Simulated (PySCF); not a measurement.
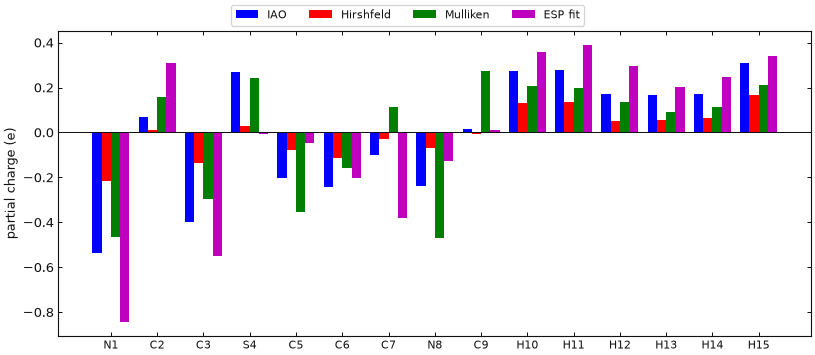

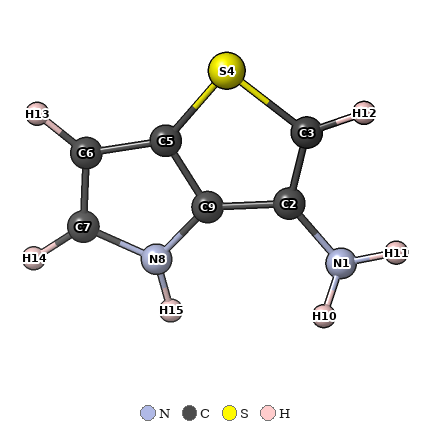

Atomic charges of C₆H₆N₂S, SMILES Nc1csc2cc[nH]c12 by 4 schemes, PBE0/pcSseg-1 (IEF-PCM chloroform) in PySCF 2.14.0, at a PBE0-D3(BJ)/def2-SVP geometry (no frequency check).

> Which atom is the most negative in each scheme?

IAO: N1 (−0.54 e); Hirshfeld: N1 (−0.22 e); Mulliken: N8 (−0.47 e) and N1 (−0.47 e); ESP fit: N1 (−0.84 e).

> Which scheme gives the smallest charges overall?

Hirshfeld: mean absolute charge Hirshfeld 0.09, IAO 0.23, Mulliken 0.23, ESP fit 0.29 e.

Time and hardware: the PBE0/pcSseg-1 NMR shielding run behind this (15 atoms in its input) took 49 s on one thread of Arm Neoverse N1, with a peak memory of 0.98 GiB. The host was shared with other jobs, which can slow a run.
